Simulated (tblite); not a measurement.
## CH₇ClFNSi₂: geometry relaxation

CH₇ClFNSi₂, computed with GFN2-xTB geometry optimisation, gas phase (tblite 0.8.0).

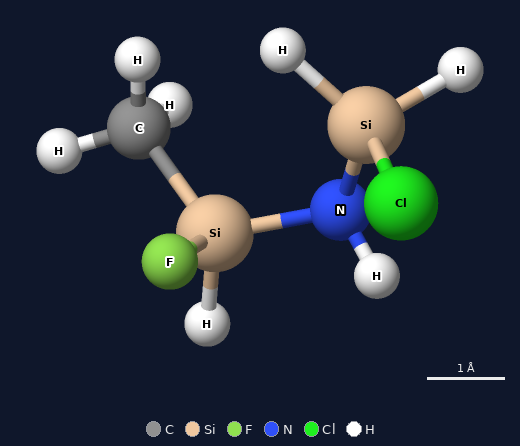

Fig. 1: The starting structure (ball-and-stick view, seen at a tilt). Bond lengths as drawn: Cl–Si 2.05 Å, C–H 1.09 to 1.10 Å, C–Si 1.85 Å, F–Si 1.59 Å, H–N 1.01 Å, H–Si 1.47 to 1.48 Å and N–Si 1.68 to 1.69 Å.

Input
```
{"job": {"xc": "GFN2-xTB", "basis": "xTB", "kind": "relax"}, "charge": 0, "multiplicity": 1}
C      1.795100    -0.396000     0.685800
Si     0.729800     0.031400    -0.770600
F      0.646900     1.609300    -0.923700
N     -0.826700    -0.601400    -0.725100
Si    -1.799500     0.192700     0.411800
Cl    -2.865000     1.667500    -0.530500
H      1.841000    -1.472500     0.836900
H      1.420300     0.058800     1.617600
H      2.815200    -0.036200     0.544200
H      1.335600    -0.523800    -1.987300
H     -1.251700    -0.482000    -1.631500
H     -2.794600    -0.792300     0.888500
H     -1.050700     0.745000     1.566300
```

The first line tells a small driver script what to run in tblite; the rest is the geometry in Å.

Machine: 1 CPU thread, shared host.

Run as:
```bash
OMP_NUM_THREADS=1 python <driver script> task.json out
```

Output
```
step      E/eV     max force
  0    -585.46534    2.501
  1    -585.61525    0.932
  2    -585.66123    0.686
  3    -585.69387    0.687
  4    -585.74028    0.567
  5    -585.77324    0.538
  6    -585.80416    0.408
  7    -585.82234    0.353
  8    -585.83951    0.337
  9    -585.85808    0.360
 10    -585.87733    0.360
 11    -585.89811    0.319
 12    -585.91271    0.256
 13    -585.91893    0.184
 14    -585.92237    0.285
 15    -585.92609    0.240
 16    -585.93070    0.263
 17    -585.93745    0.181
 18    -585.93913    0.097
 19    -585.94055    0.095
 20    -585.94174    0.102
 21    -585.94307    0.099
 22    -585.94395    0.083
 23    -585.94451    0.073
 24    -585.94499    0.065
 25    -585.94553    0.071
 26    -585.94602    0.061
 27    -585.94633    0.046
 28    -585.94651    0.051
 29    -585.94663    0.026
 30    -585.94663    0.026
 31    -585.94668    0.022
 32    -585.94678    0.025
 33    -585.94685    0.033
 34    -585.94695    0.028
 35    -585.94701    0.022
 36    -585.94706    0.020
 37    -585.94710    0.021
 38    -585.94715    0.026
 39    -585.94720    0.020
 40    -585.94724    0.017
 41    -585.94727    0.015
 42    -585.94730    0.017
 43    -585.94733    0.014
 44    -585.94735    0.012
 45    -585.94737    0.011
 46    -585.94740    0.013
 47    -585.94742    0.014
 48    -585.94744    0.012
 49    -585.94746    0.012
 50    -585.94748    0.014
 51    -585.94750    0.015
 52    -585.94752    0.011
 53    -585.94753    0.013
 54    -585.94754    0.012
 55    -585.94756    0.014
 56    -585.94758    0.014
 57    -585.94760    0.011
 58    -585.94762    0.012
 59    -585.94763    0.009
 60    -585.94764    0.013
 61    -585.94766    0.014
 62    -585.94767    0.011
 63    -585.94768    0.012
 64    -585.94769    0.010
 65    -585.94770    0.007
 66    -585.94770    0.007
 67    -585.94771    0.008
 68    -585.94772    0.014
 69    -585.94773    0.017
 70    -585.94775    0.015
 71    -585.94776    0.011
 72    -585.94778    0.011
 73    -585.94780    0.019
 74    -585.94783    0.025
 75    -585.94786    0.022
 76    -585.94788    0.012
 77    -585.94790    0.015
 78    -585.94794    0.025
 79    -585.94800    0.036
 80    -585.94810    0.043
 81    -585.94822    0.034
 82    -585.94835    0.028
 83    -585.94849    0.028
 84    -585.94866    0.052
 85    -585.94890    0.065
 86    -585.94906    0.062
 87    -585.94409    0.231
 88    -585.94923    0.029
 89    -585.94931    0.029
 90    -585.94968    0.061
 91    -585.94986    0.066
 92    -585.95073    0.078
 93    -585.95127    0.049
 94    -585.95161    0.036
 95    -585.95186    0.042
 96    -585.95205    0.034
 97    -585.95243    0.041
 98    -585.95318    0.058
 99    -585.95409    0.077
100    -585.95485    0.052
101    -585.95193    0.210
102    -585.95549    0.051
103    -585.95578    0.050
104    -585.95380    0.236
105    -585.95690    0.036
106    -585.95752    0.037
107    -585.95523    0.263
108    -585.95860    0.041
109    -585.95918    0.049
110    -585.95669    0.283
111    -585.96024    0.056
112    -585.96086    0.060
113    -585.95914    0.287
114    -585.96237    0.057
115    -585.96324    0.062
116    -585.96249    0.292
117    -585.96568    0.060
118    -585.96693    0.065
119    -585.96731    0.279
120    -585.97053    0.055
121    -585.97201    0.058
122    -585.97176    0.265
123    -585.97513    0.071
124    -585.97620    0.066
125    -585.97629    0.179
126    -585.97796    0.044
127    -585.97845    0.045
128    -585.97938    0.076
129    -585.97995    0.061
130    -585.98115    0.078
131    -585.98274    0.093
132    -585.98456    0.116
133    -585.98547    0.110
134    -585.98686    0.060
135    -585.98790    0.077
136    -585.98861    0.065
137    -585.98924    0.069
138    -585.99013    0.064
139    -585.99106    0.131
140    -585.99201    0.058
141    -585.99225    0.059
142    -585.99255    0.047
143    -585.99300    0.045
144    -585.99313    0.056
145    -585.99329    0.024
146    -585.99339    0.023
147    -585.99345    0.025
148    -585.99355    0.025
149    -585.99362    0.023
150    -585.99369    0.024
151    -585.99376    0.023
152    -585.99381    0.024
153    -585.99388    0.019
154    -585.99395    0.021
155    -585.99403    0.027
156    -585.99413    0.032
157    -585.99424    0.031
158    -585.99436    0.026
159    -585.99450    0.036
160    -585.99468    0.044
161    -585.99495    0.048
162    -585.99531    0.046
163    -585.99568    0.053
164    -585.99602    0.045
165    -585.99634    0.044
166    -585.99667    0.046
167    -585.99689    0.098
168    -585.99731    0.046
169    -585.99769    0.037
170    -585.99809    0.033
171    -585.99825    0.035
172    -585.99846    0.042
173    -585.99872    0.034
174    -585.99889    0.033
175    -585.99903    0.024
176    -585.99913    0.032
177    -585.99926    0.033
178    -585.99940    0.023
179    -585.99946    0.016
180    -585.99951    0.015
181    -585.99956    0.017
182    -585.99962    0.020
183    -585.99966    0.017
184    -585.99969    0.013
185    -585.99972    0.015
186    -585.99975    0.017
187    -585.99979    0.017
188    -585.99982    0.018
189    -585.99984    0.006
190    -585.99985    0.005
191    -585.99985    0.004
```

Trajectory as extended XYZ (Å, eV, eV/Å), 8 of the 12 frames kept, from step=0 to step=191
```
13
Properties=species:S:1:pos:R:3:forces:R:3 step=0 energy=-585.46534
C     1.7951   -0.3960    0.6858    0.2150   0.0760   1.0220
Si    0.7298    0.0314   -0.7706    2.1780  -0.5600  -1.0940
F     0.6469    1.6093   -0.9237    0.1520   0.8930  -0.1090
N    -0.8267   -0.6014   -0.7251   -0.8470  -0.3170  -0.5300
Si   -1.7995    0.1927    0.4118   -1.7950   0.5890   1.5260
Cl   -2.8650    1.6675   -0.5305    0.2800  -0.2960   0.3010
H     1.8410   -1.4725    0.8369    0.0060   0.1350   0.0190
H     1.4203    0.0588    1.6176    0.1930  -0.2430  -0.3370
H     2.8152   -0.0362    0.5442   -0.1850  -0.0700  -0.0110
H     1.3356   -0.5238   -1.9873   -0.0910   0.2130   0.0200
H    -1.2517   -0.4820   -1.6315   -0.1110  -0.4970  -0.2650
H    -2.7946   -0.7923    0.8885    0.2600   0.1800  -0.1230
H    -1.0507    0.7450    1.5663   -0.2550  -0.1030  -0.4180
13
Properties=species:S:1:pos:R:3:forces:R:3 step=34 energy=-585.94695
C     1.8281   -0.4128    0.6840   -0.0030   0.0040  -0.0050
Si    0.8693    0.0556   -0.8739    0.0100   0.0040   0.0120
F     1.0228    1.6555   -1.0363    0.0010   0.0050  -0.0090
N    -0.8108   -0.3211   -0.7039   -0.0040  -0.0070  -0.0050
Si   -1.9618    0.2535    0.4511   -0.0190   0.0190  -0.0080
Cl   -3.0977    1.7187   -0.3292    0.0090  -0.0150   0.0030
H     1.8344   -1.4861    0.8457    0.0080   0.0200  -0.0010
H     1.3872    0.0506    1.5630    0.0130  -0.0130  -0.0060
H     2.8597   -0.0781    0.6193   -0.0110  -0.0200  -0.0010
H     1.3288   -0.5049   -2.1332    0.0060  -0.0020   0.0050
H    -1.2068   -0.8424   -1.4692    0.0000   0.0060  -0.0020
H    -2.8350   -0.8694    0.7788   -0.0030  -0.0070   0.0050
H    -1.2227    0.7813    1.5861   -0.0080   0.0060   0.0120
13
Properties=species:S:1:pos:R:3:forces:R:3 step=52 energy=-585.94752
C     1.8341   -0.4139    0.6825    0.0010  -0.0020  -0.0010
Si    0.8700    0.0594   -0.8699    0.0060   0.0000   0.0060
F     1.0242    1.6580   -1.0446    0.0050   0.0000   0.0010
N    -0.8105   -0.3153   -0.6968    0.0040  -0.0040  -0.0060
Si   -1.9689    0.2540    0.4541   -0.0010   0.0060  -0.0090
Cl   -3.1073    1.7080   -0.3415   -0.0040  -0.0020   0.0030
H     1.8342   -1.4876    0.8393    0.0020   0.0020   0.0050
H     1.4048    0.0476    1.5677    0.0030   0.0000  -0.0050
H     2.8680   -0.0894    0.6111   -0.0040  -0.0020  -0.0020
H     1.3337   -0.5107   -2.1239   -0.0080   0.0050   0.0040
H    -1.2070   -0.8253   -1.4695   -0.0040  -0.0020  -0.0030
H    -2.8371   -0.8738    0.7794    0.0000  -0.0030   0.0040
H    -1.2426    0.7894    1.5942   -0.0020   0.0020   0.0020
13
Properties=species:S:1:pos:R:3:forces:R:3 step=86 energy=-585.94906
C     1.8379   -0.4651    0.6844   -0.0210   0.0040  -0.0060
Si    0.8821    0.0881   -0.8487   -0.0070  -0.0060  -0.0020
F     1.0469    1.6921   -0.9456    0.0300  -0.0090   0.0030
N    -0.8101   -0.2539   -0.7269   -0.0010  -0.0010   0.0090
Si   -1.9734    0.2725    0.4393    0.0290  -0.0450   0.0320
Cl   -3.3017    1.5206   -0.4032   -0.0150   0.0200  -0.0290
H     1.7053   -1.5227    0.8856   -0.0100  -0.0150  -0.0160
H     1.5144    0.0788    1.5669   -0.0270   0.0200   0.0130
H     2.9013   -0.2837    0.5641    0.0160   0.0070  -0.0150
H     1.3510   -0.4365   -2.1204    0.0000   0.0110  -0.0050
H    -1.1965   -0.7551   -1.5106    0.0010   0.0000   0.0040
H    -2.7077   -0.9032    0.9042    0.0130   0.0050   0.0030
H    -1.2539    0.9685    1.4932   -0.0080   0.0080   0.0080
13
Properties=species:S:1:pos:R:3:forces:R:3 step=104 energy=-585.95380
C     1.7909   -0.5786    0.6738    0.0550  -0.0170   0.0540
Si    0.9257    0.1594   -0.8381   -0.0090   0.0210   0.0200
F     1.1627    1.7578   -0.7622    0.0060  -0.0850  -0.0050
N    -0.7839   -0.1047   -0.7729   -0.0240   0.0040   0.0320
Si   -1.9383    0.3132    0.4439   -0.1040   0.0130   0.0730
Cl   -3.5912    0.9634   -0.5316    0.1740  -0.0670   0.1440
H     1.3819   -1.5521    0.9449    0.0730   0.1510  -0.0460
H     1.6692    0.0870    1.5294    0.0110  -0.1090  -0.0680
H     2.8617   -0.7006    0.5077   -0.1560   0.0130   0.0200
H     1.3876   -0.2429   -2.1578    0.0020   0.0070   0.0550
H    -1.1716   -0.5884   -1.5662    0.0070   0.0050  -0.0380
H    -2.3233   -0.8796    1.2223    0.0560   0.1620  -0.1110
H    -1.3757    1.3665    1.2890   -0.0910  -0.0990  -0.1300
13
Properties=species:S:1:pos:R:3:forces:R:3 step=138 energy=-585.99013
C     1.6819   -0.7235    0.6661   -0.0360   0.0220   0.0010
Si    0.9635    0.2043   -0.8124   -0.0100   0.0070  -0.0240
F     1.3402    1.7654   -0.6147   -0.0150  -0.0260   0.0070
N    -0.7623    0.0757   -0.8438    0.0240  -0.0270  -0.0010
Si   -1.8707    0.4085    0.4378   -0.0010  -0.0330  -0.0190
Cl   -3.6849   -0.0495   -0.3040   -0.0070   0.0160   0.0090
H     1.1113   -1.6196    0.8831    0.0230  -0.0580  -0.0150
H     1.6604   -0.1013    1.5563    0.0270   0.0270   0.0090
H     2.7131   -1.0158    0.4917   -0.0160   0.0090   0.0220
H     1.4654   -0.1480   -2.1285   -0.0030  -0.0020  -0.0120
H    -1.1715   -0.1381   -1.7395    0.0210   0.0270   0.0320
H    -1.6021   -0.4739    1.5727    0.0110   0.0180  -0.0200
H    -1.8488    1.8161    0.8173   -0.0180   0.0190   0.0110
13
Properties=species:S:1:pos:R:3:forces:R:3 step=156 energy=-585.99413
C     1.6735   -0.7435    0.6680    0.0010   0.0060  -0.0030
Si    0.9656    0.1845   -0.8149   -0.0090  -0.0050  -0.0010
F     1.3672    1.7402   -0.6187    0.0010  -0.0030  -0.0030
N    -0.7615    0.0799   -0.8425    0.0030   0.0120   0.0120
Si   -1.8700    0.4252    0.4362    0.0060  -0.0230   0.0010
Cl   -3.6654   -0.1817   -0.2380   -0.0300  -0.0100  -0.0060
H     1.1459   -1.6732    0.8539    0.0080   0.0000  -0.0190
H     1.6040   -0.1359    1.5663   -0.0030   0.0000   0.0060
H     2.7222   -0.9823    0.5173   -0.0030   0.0040   0.0080
H     1.4565   -0.1746   -2.1340    0.0010  -0.0040   0.0040
H    -1.1727   -0.0086   -1.7579    0.0050   0.0010  -0.0020
H    -1.4969   -0.3770    1.5967   -0.0020   0.0100   0.0000
H    -1.9728    1.8473    0.7499    0.0210   0.0110   0.0020
13
Properties=species:S:1:pos:R:3:forces:R:3 step=191 energy=-585.99985
C     1.6837   -0.6992    0.6753   -0.0020   0.0000  -0.0030
Si    0.9512    0.1452   -0.8431    0.0020  -0.0010   0.0010
F     1.3607    1.7076   -0.7443   -0.0040   0.0000   0.0010
N    -0.7760    0.0424   -0.8340    0.0010   0.0010  -0.0010
Si   -1.8606    0.4184    0.4566   -0.0010   0.0020  -0.0010
Cl   -3.7007    0.0024   -0.2436    0.0030  -0.0010   0.0000
H     1.3993   -1.7447    0.7305    0.0000   0.0010  -0.0010
H     1.3461   -0.2145    1.5873    0.0000   0.0020   0.0020
H     2.7685   -0.6513    0.6611    0.0010   0.0000   0.0000
H     1.4227   -0.2916   -2.1458   -0.0010  -0.0020   0.0020
H    -1.2028   -0.0828   -1.7379   -0.0020   0.0020   0.0020
H    -1.5732   -0.4602    1.5869    0.0000  -0.0020  -0.0010
H    -1.8233    1.8288    0.8332    0.0010   0.0000  -0.0010
```

Results in brief

| quantity | value |
| --- | --- |
| outcome | converged |
| total energy | −585.9999 eV |
| wall time | 1.5 s |
| peak memory | 0.19 GiB |

Hardware: one thread of AMD EPYC 7B13. The machine was shared with other jobs.
